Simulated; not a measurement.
# 2H-WS2 bilayer (2H stacking) in a perpendicular field, part 2 of 2

Wanted: the out-of-plane response of the 2H-WS2 bilayer (2H stacking). A positive field points along +c.

Plane-wave DFT, PBE-D3(BJ), built-in PAW.

So far. Step 2 (Relaxation): The lattice constant a goes from 3.180 to 3.157 Å.

## 3. Atoms held, field 0, start network

A sawtooth potential applies the field, turning back in the middle of the vacuum. With the dipole correction the typed value is the field outside the slab. The induced dipole is small, so the SCF threshold is tight.

The cell differs from the one that the last finished run ended in (c 50.951 → 27.234 Å).

The input, input.yaml:

```yaml
crystal:
  lattice:
    - [3.1567942635, 0.0, 0.0]
    - [-1.5783971317, 2.7338640267, 0.0]
    - [0.0, 0.0, 27.2343600502]
  atoms:
    - { symbol: S, position: [0.3333333333, 0.6666666667, 0.3304648974] }
    - { symbol: W, position: [0.0, 0.0, 0.3883523526] }
    - { symbol: S, position: [0.3333333333, 0.6666666667, 0.4461692791] }
    - { symbol: S, position: [0.0, 0.0, 0.5538307209] }
    - { symbol: W, position: [0.3333333333, 0.6666666667, 0.6116476474] }
    - { symbol: S, position: [0.0, 0.0, 0.6695351026] }
kpoints:
  mp_grid: { grid: [18, 18, 1] }
  band_path:
    path: [[0, 0, 0], [0.5, 0, 0], [0.33333333, 0.33333333, 0], [0, 0, 0]]
    npoints: 16
hamiltonian:
  xc: pbe
  dispersion: d3bj
scf:
  occupations: { method: fermi_dirac, width: 0.02585 }
  convergence: { dr2_threshold: 1.0e-10 }
efield:
  axis: 3
  dipole_correction: true
  ramp_position: 0.97
  ramp_width: 0.06
  amplitude: 0
output:
  dos: { projected: true, e_range: [-6, 5] }
  write_potential: true
  write_density: true
  volumetric_format: npy
  elf: true
```

The run is started by

```sh
$ dft run input.yaml --threads 2 --pin off --max-ram 3072MiB --backend cpu --events-out ev --progress --plain --runs-dir out
```

Numbers of over 12 decimals in the logs are rounded to 6 here.

The log of the run:

```text
[...]
Crystal: 6 atoms, lattice volume = 235.039 Å³
Basis set: ecut = 420 eV, 4531 PW (Γ)
Bands: 32, of which v1, the nominal top of the filled ones, is band 26 counted from 1 (25 counted from 0)
Symmetry: 6 space group operations
k-points: 37 of 324 (time reversal used)
[...]
SCF iter   1: F=—  HF=-24384.997596 eV  |F-HF|=—  |Δ(HF+E_count)|=         —  Δρ=3.72e-3  dr2=4.14e-2  ethr=1.77e-3  p=0.000 e·Å  D=1.18e-13 V/Å  ΔV_dip=-0.00 eV  dr2_dipole=2.17e-9  V_vac-E_F(+/−)=4.77/4.77 eV  ⟨swp⟩=8.9  Hψ=6470  notcnv=0
efield: sawtooth ramp at fractional position 0.9700 (set: `efield.ramp_position`, or a place that a band, a saddle search or an elastic batch's reference lends), width 0.0600; the density the first Hamiltonian is built on has a dipole p = 0.000 e·Å; the dipole correction subtracts the counter field D = 1.18e-13 V/Å, which shifts the + side's vacuum level by -0.00 eV against the − side's; the planar-averaged density in the ramp window peaks in size at 1.6e-5 e/Å³
[...]
SCF iter   2: F=—  HF=-24385.002066 eV  |F-HF|=—  |Δ(HF+E_count)|=   4.47e-3  Δρ=2.05e-3  dr2=1.33e-2  ethr=7.96e-5  p=-0.000 e·Å  D=-5.53e-6 V/Å  ΔV_dip=0.00 eV  dr2_dipole=1.08e-8  V_vac-E_F(+/−)=4.75/4.75 eV  ⟨swp⟩=3.4  Hψ=2447  notcnv=0  defer=46
[...]
SCF iter  11: F=-24385.006255 eV  HF=-24385.006255 eV  |F-HF|=2.55e-11  |Δ(HF+E_count)|=  2.15e-10  Δρ=1.15e-7  dr2=6.75e-11  ethr=1.00e-12  p=0.000 e·Å  D=3.56e-7 V/Å  ΔV_dip=-0.00 eV  dr2_dipole=1.27e-11  V_vac-E_F(+/−)=4.61/4.61 eV  ⟨swp⟩=9.4  Hψ=3958  notcnv=0
SCF 1 converged in 11 iterations: F = -24385.006255 eV  dr2 = 6.75e-11
[...]
NSCF: frozen V_eff on 49 k-points
efield: sawtooth ramp at fractional position 0.9700 (kept from the solve that this one continues, or follows in the run), width 0.0600; the density the first Hamiltonian is built on has a dipole p = 0.000 e·Å; the dipole correction subtracts the counter field D = 3.56e-7 V/Å, which shifts the + side's vacuum level by -0.00 eV against the − side's; the planar-averaged density in the ramp window peaks in size at 4.4e-7 e/Å³
[...]
SCF converged after 11 iterations
Free energy (F): -24385.006255 eV
[...]
Internal energy: -24385.006255 eV  (E = F + TS)
E sigma→0 (E₀):  -24385.006255 eV
Fermi energy:    2.990032 eV
Dipole field:    D = -0.000004 V/Å  (p = -0.000005 e·Å, saw-weighted, corrected)
Work function:   Φ+ = 4.6114 eV   Φ− = 4.6113 eV
Levels:          The Fermi level and band energies are counted from a zero that moves with the ramp; work functions are not
[...]
--- Band table (eV; the first three rows and the last of 37) ---
  k-point 0: bands = [... 22 lower, 0.3578, 0.3578, 1.5847, 2.3351, 4.8326, 4.8326, 4.8505, 4.8505, ... 2 higher]
  k-point 1: bands = [... 22 lower, 0.3843, 0.6131, 1.5789, 2.2623, 4.7918, 4.8044, 4.8379, 4.8527, ... 2 higher]
  k-point 2: bands = [... 22 lower, 0.3975, 0.7549, 1.5389, 2.0312, 4.5168, 4.6316, 4.7092, 4.7328, ... 2 higher]
  k-point 36: bands = [... 22 lower, -0.4845, -0.4845, 1.8412, 1.9616, 3.8411, 3.8411, 4.8331, 5.5093, ... 2 higher]
```

It took 52 s on 2 threads of Arm Neoverse N1, shared host; peak memory 0.6 GiB; 1.7 min of CPU time.

In the SCF lines HF is the Harris–Foulkes energy and dr2 the Hartree energy of the density residual, in eV; the loop may stop once dr2 is under the threshold and the program's other checks hold. Hψ counts applications of the Hamiltonian.

Numbers from this step:

* gap on the k-mesh: 1.352 eV
* dipole along the normal: -5.27e-6 e·Å
* gap along the path: 1.352 eV
* smallest direct gap along the path: 1.880 eV
* ionisation energy, upper face: 5.266 eV
* electron affinity, upper face: 3.914 eV
* gap, the smaller of path and mesh: 1.352 eV

Running mean over a fixed 2.7 Å (it still follows the layers) of the planar mean; the ramp of the sawtooth is left out. The electron's electrostatic potential energy less the Fermi level by z:

| z (Å) | electron's electrostatic potential energy less the Fermi level (eV) |
| --- | --- |
| 4 | 4.61 |
| 6 | 4.58 |
| 8 | -0.686 |
| 10 | -12.0 |
| 12 | -7.61 |
| 14 | -1.53 |
| 16 | -12.0 |
| 18 | -8.24 |
| 20 | 3.06 |
| 22 | 4.61 |
| 24 | 4.61 |

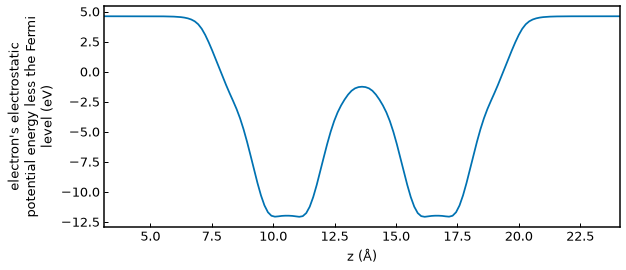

Electron's electrostatic potential energy less the Fermi level against z.

The density of states has structure finer than the step of the table below, so its rows give means over 0.5 eV, whole bins alone (the curve runs from -6 to 1.55 eV). Peaks (eV: height): -5.64: 8.80, -5.31: 18.4, -4.48: 20.7, -4.32: 10.8, -3.27: 10.8, -1.95: 9.04, 1.53: 13.7.

The density of states by energy, zero at the Fermi level of the run, which the smearing sets inside the gap; means over each step:

| energy (eV) | density of states (states/eV a cell) |
| --- | --- |
| -5.5 | 6.89 |
| -5.0 | 2.99 |
| -4.5 | 6.46 |
| -4.0 | 3.28 |
| -3.5 | 5.05 |
| -3.0 | 6.12 |
| -2.5 | 3.67 |
| -2.0 | 4.92 |
| -1.5 | 2.77 |
| -1.0 | 0.507 |
| -0.5 | 0.0476 |
| 0.0 | 0 |
| 0.5 | 0.0713 |
| 1.0 | 2.69 |

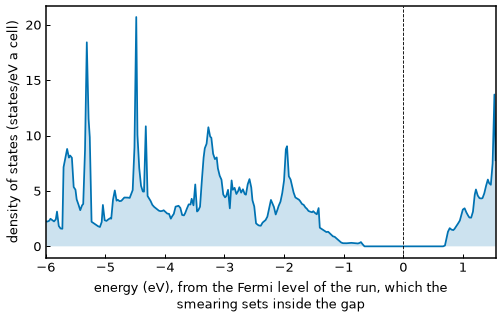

Density of states, plotted against energy.

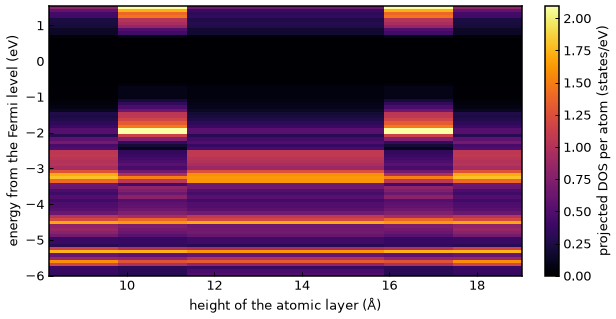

Projected DOS per atom over height of the atomic layer and energy from the Fermi level. Layers: S W S S W S from below.

The electronic bands at the labelled points (eV, zero at the Fermi level of the run, which the smearing sets inside the gap):

| point | band 23 | band 24 | band 25 | band 26 | band 27 | band 28 | band 29 | band 30 |
| --- | --- | --- | --- | --- | --- | --- | --- | --- |
| Γ | -2.63 | -2.63 | -1.41 | -0.65 | 1.84 | 1.84 | 1.86 | 1.86 |
| M | -2.36 | -2.24 | -2.10 | -1.99 | 1.87 | 1.90 | 2.22 | 2.38 |
| K | -3.47 | -3.47 | -1.15 | -1.03 | 0.85 | 0.85 | 1.84 | 2.52 |
| Γ | -2.63 | -2.63 | -1.41 | -0.65 | 1.84 | 1.84 | 1.86 | 1.86 |

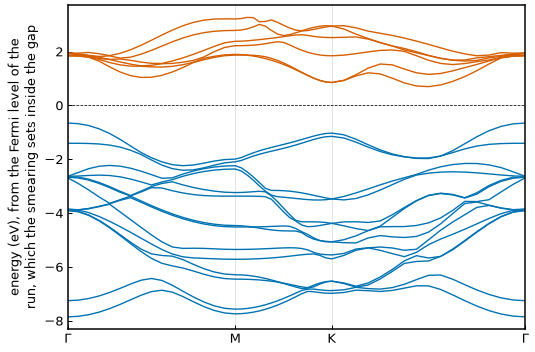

Electronic bands along the path; lines of filled and empty bands in two colours.

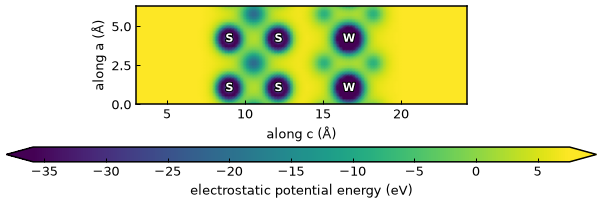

Electrostatic potential energy in the ca plane at fractional y = 0.667, with atoms of S and W within 0.2 Å of it. With pseudopotentials it is smooth inside the atoms' cores, unlike the true potential. The far vacuum is left out of the map.

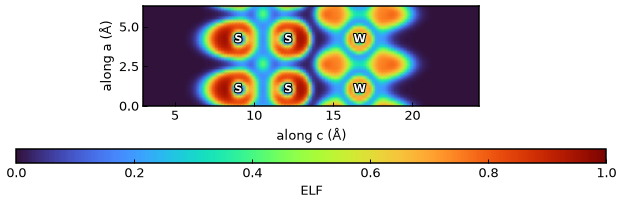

ELF in the ca plane at fractional y = 0.667, with atoms of S and W within 0.2 Å of it. It is the smooth field of the valence electrons, not physical close to the nuclei. The far vacuum is left out of the map.

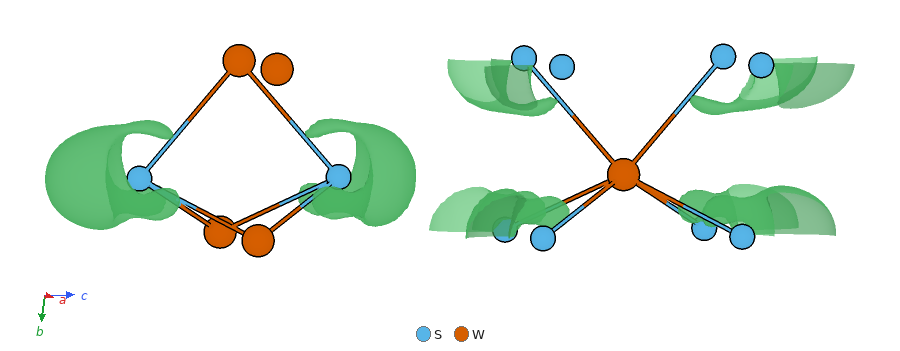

Surface of ELF = 0.85. Bonds to atoms that aren't drawn are left out.

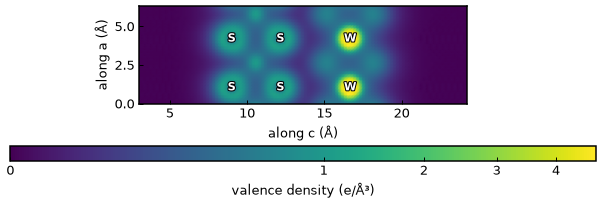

Valence density in the ca plane at fractional y = 0.667, with atoms of S and W within 0.2 Å of it. It is the smooth field of the valence electrons, not physical close to the nuclei. The colour scale is stretched toward low values. The far vacuum is left out of the map.

The gap is 1.35 eV, with the valence edge 5.27 eV and the conduction edge 3.91 eV under the upper vacuum level. Spin-orbit coupling, left out in this run, matters for the bands of elements this heavy.

## 4. Atoms held, field 0.1 V/Å

Edit input.yaml of step 3 so:

```diff
@@ -26,7 +26,6 @@
   dipole_correction: true
-  ramp_position: 0.97
-  ramp_width: 0.06
-  amplitude: 0
+  ramp_position: 0.9541
+  ramp_width: 0.0918
+  amplitude: 0.1
 output:
-  dos: { projected: true, e_range: [-6, 5] }
   write_potential: true
@@ -34,2 +33 @@
   volumetric_format: npy
-  elf: true
```

The log of the run:

```text
[...]
Crystal: 6 atoms, lattice volume = 235.039 Å³
Basis set: ecut = 420 eV, 4531 PW (Γ)
Bands: 32, of which v1, the nominal top of the filled ones, is band 26 counted from 1 (25 counted from 0)
Symmetry: 6 space group operations
k-points: 37 of 324 (time reversal used)
[...]
k-point 0: bands = [... 22 lower, 0.3905, 0.3905, 1.5827, 2.3372, 4.7976, 4.7976, 4.8721, 4.8721, ... 2 higher]
  k-point 1: bands = [... 22 lower, 0.3785, 0.6189, 1.5770, 2.2646, 4.7498, 4.8046, 4.8405, 4.8495, ... 2 higher]
  k-point 2: bands = [... 22 lower, 0.3926, 0.7585, 1.5361, 2.0344, 4.4997, 4.6331, 4.7111, 4.7183, ... 2 higher]
  k-point 36: bands = [... 22 lower, -0.5243, -0.4437, 1.8250, 1.9771, 3.7943, 3.8873, 4.8295, 5.5121, ... 2 higher]
[key lines of the parts left out:]
SCF converged after 15 iterations
Free energy (F): -24385.008705 eV
Fermi energy:    2.988683 eV
Dipole field:    D = 0.037721 V/Å  (p = 0.048996 e·Å, saw-weighted, corrected)
```

It took 55 s on 2 threads; peak memory 0.59 GiB.

The dipole is 0.0490 e·Å, and the gap 1.345 eV.

## 5. Atoms held, field -0.1 V/Å

Edit input.yaml of step 4 so:

```diff
@@ -28,3 +28,3 @@
   ramp_width: 0.0918
-  amplitude: 0.1
+  amplitude: -0.1
 output:
```

The log of the run:

```text
[...]
Crystal: 6 atoms, lattice volume = 235.039 Å³
Basis set: ecut = 420 eV, 4531 PW (Γ)
Bands: 32, of which v1, the nominal top of the filled ones, is band 26 counted from 1 (25 counted from 0)
Symmetry: 6 space group operations
k-points: 37 of 324 (time reversal used)
[...]
k-point 0: bands = [... 22 lower, 0.3905, 0.3905, 1.5827, 2.3372, 4.7976, 4.7976, 4.8721, 4.8721, ... 2 higher]
  k-point 1: bands = [... 22 lower, 0.3785, 0.6189, 1.5770, 2.2646, 4.7498, 4.8046, 4.8405, 4.8495, ... 2 higher]
  k-point 2: bands = [... 22 lower, 0.3926, 0.7585, 1.5361, 2.0344, 4.4997, 4.6331, 4.7111, 4.7183, ... 2 higher]
  k-point 36: bands = [... 22 lower, -0.5243, -0.4437, 1.8250, 1.9771, 3.7943, 3.8873, 4.8295, 5.5121, ... 2 higher]
[key lines of the parts left out:]
SCF converged after 15 iterations
Free energy (F): -24385.008705 eV
Fermi energy:    2.988683 eV
Dipole field:    D = -0.037721 V/Å  (p = -0.048996 e·Å, saw-weighted, corrected)
```

Wall time 55 s (2 threads); peak memory 0.59 GiB; 1.8 min of CPU time.

The dipole is -0.0490 e·Å, and the gap 1.345 eV.

## 6. Single point, field 0.2 V/Å

Edit input.yaml of step 5 so:

```diff
@@ -28,3 +28,3 @@
   ramp_width: 0.0918
-  amplitude: -0.1
+  amplitude: 0.2
 output:
```

The log of the run:

```text
[...]
Crystal: 6 atoms, lattice volume = 235.039 Å³
Basis set: ecut = 420 eV, 4531 PW (Γ)
Bands: 32, of which v1, the nominal top of the filled ones, is band 26 counted from 1 (25 counted from 0)
Symmetry: 6 space group operations
k-points: 37 of 324 (time reversal used)
[...]
k-point 0: bands = [... 22 lower, 0.4348, 0.4348, 1.5770, 2.3435, 4.7519, 4.7519, 4.8572, 4.8572, ... 2 higher]
  k-point 1: bands = [... 22 lower, 0.3630, 0.6348, 1.5711, 2.2714, 4.6996, 4.7624, 4.8104, 4.8511, ... 2 higher]
  k-point 2: bands = [... 22 lower, 0.3785, 0.7687, 1.5282, 2.0439, 4.4608, 4.6188, 4.6847, 4.7307, ... 2 higher]
  k-point 36: bands = [... 22 lower, -0.5628, -0.4024, 1.7894, 2.0107, 3.7468, 3.9328, 4.8190, 5.5202, ... 2 higher]
[key lines of the parts left out:]
SCF converged after 15 iterations
Free energy (F): -24385.016055 eV
Fermi energy:    2.984768 eV
Dipole field:    D = 0.075453 V/Å  (p = 0.098007 e·Å, saw-weighted, corrected)
```

Wall time 56 s (2 threads); peak memory 0.59 GiB.

The dipole is 0.0980 e·Å, and the gap 1.325 eV.

## 7. Atoms held, field 0.3 V/Å

Edit input.yaml of step 6 so:

```diff
@@ -26,5 +26,5 @@
   dipole_correction: true
-  ramp_position: 0.9541
-  ramp_width: 0.0918
-  amplitude: 0.2
+  ramp_position: 0.9515
+  ramp_width: 0.0971
+  amplitude: 0.3
 output:
```

The log of the run:

```text
[...]
Crystal: 6 atoms, lattice volume = 235.039 Å³
Basis set: ecut = 420 eV, 4531 PW (Γ)
Bands: 32, of which v1, the nominal top of the filled ones, is band 26 counted from 1 (25 counted from 0)
Symmetry: 6 space group operations
k-points: 37 of 324 (time reversal used)
[...]
k-point 0: bands = [... 22 lower, 0.4789, 0.4789, 1.5675, 2.3534, 4.7038, 4.7038, 4.8183, 4.8183, ... 2 higher]
  k-point 1: bands = [... 22 lower, 0.3932, 0.6571, 1.5615, 2.2822, 4.6474, 4.7174, 4.7701, 4.8021, ... 2 higher]
  k-point 2: bands = [... 22 lower, 0.3565, 0.7835, 1.5156, 2.0586, 4.4126, 4.5874, 4.6429, 4.7658, ... 2 higher]
  k-point 36: bands = [... 22 lower, -0.5996, -0.3610, 1.7465, 2.0497, 3.6986, 3.9772, 4.8019, 5.5329, ... 2 higher]
[key lines of the parts left out:]
SCF converged after 13 iterations
Free energy (F): -24385.028307 eV
Fermi energy:    2.978372 eV
Dipole field:    D = 0.113202 V/Å  (p = 0.147039 e·Å, saw-weighted, corrected)
```

It took 54 s on 2 threads; peak memory 0.59 GiB; 1.8 min of CPU time.

The dipole is 0.147 e·Å, and the gap 1.293 eV.

## 8. Response, atoms held

This step: plane-wave DFT, PBE-D3(BJ), built-in PAW; response to a field along the normal, atoms held.

The dipoles give the slope, and the difference of two potentials shows where the field is screened.

This step gave:

* equivalent conductor thickness p/(ε₀AE): 10.27 Å
* distance between the outer atoms: 9.234 Å

Dipole of the cell against applied field:

| applied field (V/Å) | dipole of the cell (e·Å) |
| --- | --- |
| -0.100 | -0.0490 |
| 0.000 | -5.3e-6 |
| 0.100 | 0.0490 |
| 0.200 | 0.0980 |
| 0.300 | 0.147 |

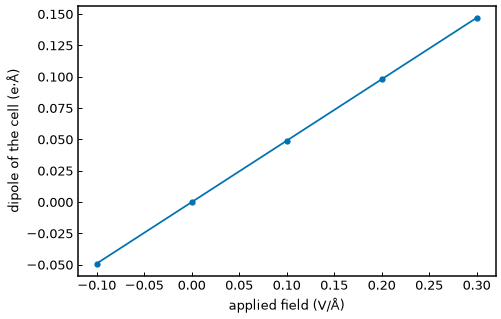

Dipole of the cell, plotted against applied field.

Local field over the applied field, running mean. From the potentials at -0.1 and 0.1 V/Å; running mean over 2.8 Å. The local field over applied field by z:

| z (Å) | local field over applied field |
| --- | --- |
| 5 | 0.996 |
| 6 | 0.965 |
| 7 | 0.802 |
| 8 | 0.494 |
| 9 | 0.196 |
| 10 | 0.0600 |
| 11 | 0.0500 |
| 12 | 0.130 |
| 13 | 0.256 |
| 14 | 0.270 |
| 15 | 0.163 |
| 16 | 0.0605 |
| 17 | 0.0490 |
| 18 | 0.147 |
| 19 | 0.417 |
| 20 | 0.737 |
| 21 | 0.945 |
| 22 | 0.993 |
| 23 | 0.999 |

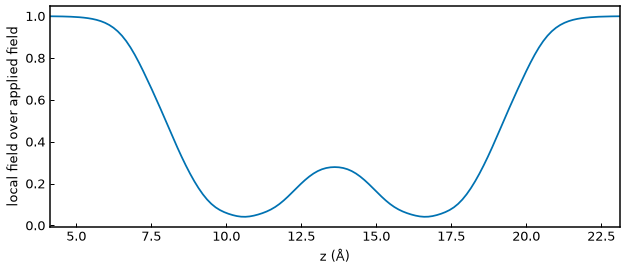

Local field over applied field, plotted against z.

The induced electron density oscillates, so the rows of the table below give means over windows of 3.12 Å about each position, cut where the curve ends. Its maxima inside the range that stand out by 2 % of the span (Å: e/Å³ per V/Å): 8.1: 0.00363, 11.2: 4.3e-4, 14.3: 0.00225, 17.3: 5.7e-4. Its minima: 9.9: -5.7e-4, 12.9: -0.00225, 16.0: -4.3e-4, 19.1: -0.00363.

Electrons, planar mean, per unit field. Table of induced electron density by z; means over each step:

| z (Å) | induced electron density (e/Å³ per V/Å) |
| --- | --- |
| 5.67 | 2.5e-4 |
| 8.79 | 0.00140 |
| 11.91 | -6.8e-4 |
| 15.03 | 6.8e-4 |
| 18.15 | -0.00123 |
| 21.27 | -4.3e-4 |

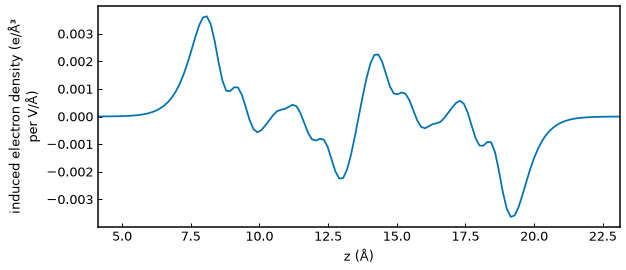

Induced electron density, plotted against z.

The smaller of the gaps on the path and on the k-mesh, counted as 0 under 0.03 eV. Gap against applied field:

| applied field (V/Å) | gap (eV) |
| --- | --- |
| -0.100 | 1.35 |
| 0.000 | 1.35 |
| 0.100 | 1.35 |
| 0.200 | 1.32 |
| 0.300 | 1.29 |

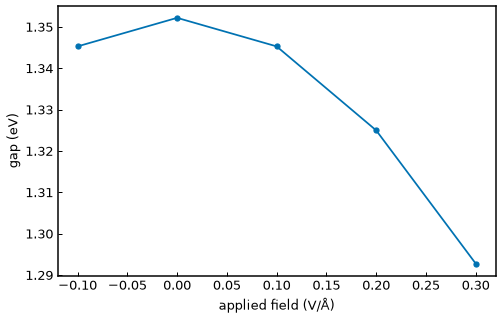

Gap, plotted against applied field.

By hand: between -0.1 and 0.1 V/Å the dipole changes by 0.09799 e·Å, a slope of 0.4900 e·Å²/V. A perfect conductor of thickness t has p = ε₀AEt, so t = 180.95 × 0.4900 / 8.630 = 10.27 Å (e/ε₀ = 180.95 V·Å, A in Å²).

The induced dipole is that of a conductor 10.27 Å thick.

## 9. Summary of results

```yaml
gap_without_field: 1.35 eV
ionisation_energy_upper_face: 5.27 eV
electron_affinity_upper_face: 3.91 eV
equivalent_conductor_thickness_atoms_held: 10.3 Å
```

**Reading.** The induced dipole equals that of a perfect conductor 10.27 Å thick, while the outer atoms lie 9.23 Å apart; an out-of-plane ε follows only once a thickness t is chosen, by 1 − 1/ε = 10.27 Å / t. The gap goes from 1.35 eV to 1.29 eV at 0.3 V/Å. Semilocal functionals give gaps that are too small, and excitons are not included. Spin-orbit coupling is left out, which matters for the bands of elements this heavy.

[Logs are printed without paths, hosts, clocks, repeated set-up lines and the standing remarks that a program may print on its own settings, such as how far it seeks lower states.]

[Hosts, paths, dates, database ids (printed as entryN), source tags and the programs' standing remarks are cut or masked in the printed files.]

[Maps of the electrostatic potential energy from the program leave out the sawtooth potential of an applied field or a dipole correction, so their vacuum need not be flat; planar profiles and work functions include it.]
